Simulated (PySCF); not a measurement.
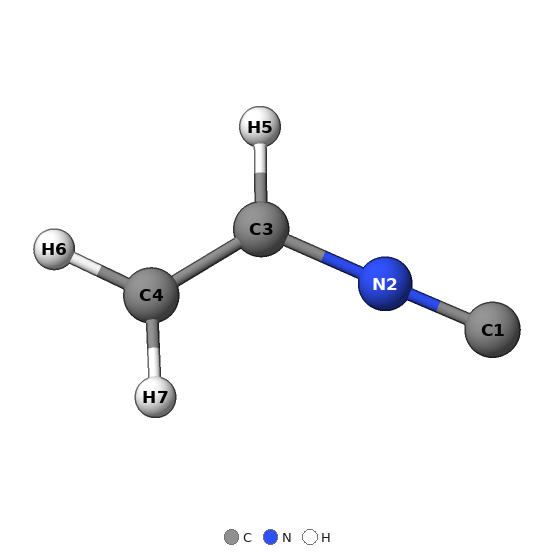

The geometry was computed by an optimisation with GFN2-xTB. No frequency run is at hand to confirm it as a minimum. Properties computed with delta-SCF UKS SCAN, pcX-2 on the ionised atom, pcseg-1 elsewhere, spin-free X2C (PySCF 2.14.0).

Give the core-electron binding energies (to vacuum) of C1 1s, N2 1s, C3 1s, C4 1s.

```
atom  level  binding energy (eV)
  C1     1s                292.1
  N2     1s                406.7
  C3     1s                292.9
  C4     1s                291.1
```

Timing: the PySCF run behind this (7 atoms in its input) took 10 s of wall time on one thread (processor not recorded).
